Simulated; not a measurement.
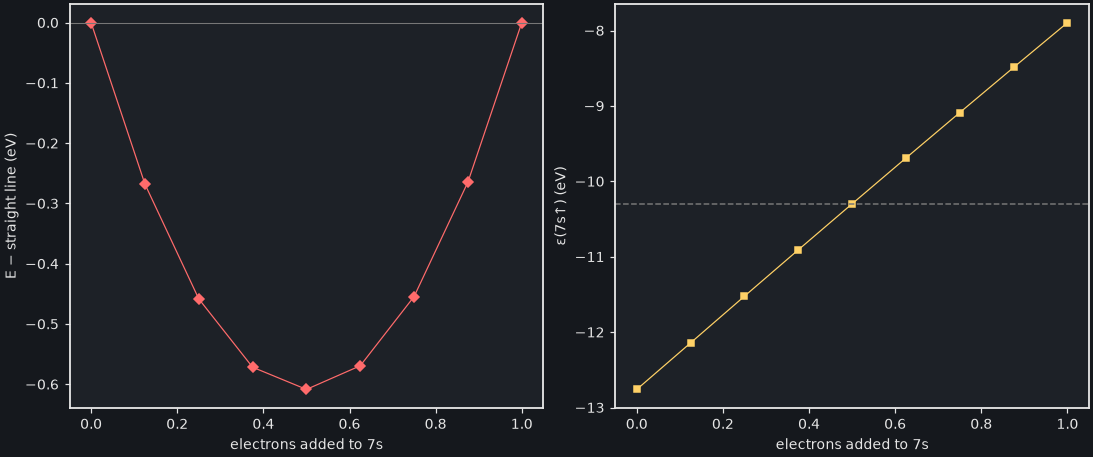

Theory: scalar-relativistic Kohn-Sham, BLYP, spin-polarised, spherical densities, finite nucleus (computed with the in-house radial solver). The occupation of the 7s shell is varied from Ra²⁺ ([Rn]) to Ra⁺ ([Rn] 7s1 (high spin)), with spherical fractional occupations. The plot shows the total energy less the straight line between the end points, and the eigenvalue of 7s↑ (the dashed line is minus the energy to take the whole electron out).

Question: Describe the curve.

Answer: The curve is convex (below the straight line), with the largest deviation among the points computed, −0.61 eV, at 0.5. The end points differ by 10.3 eV, the energy to take the electron out. The eigenvalue, which is the slope of the energy (Janak's theorem), moves from −12.8 eV at 0 to −7.90 eV at 1; for a straight line it would stay constant, and a parabola would sag by an eighth of this change, scaled to a whole electron, 0.61 eV. Convexity is the delocalisation error: fractional charges are too low in energy.

Time and hardware: 9 timed runs behind this took 0.41 to 0.43 s of wall time each (median 0.42 s), on one thread (processor not recorded).
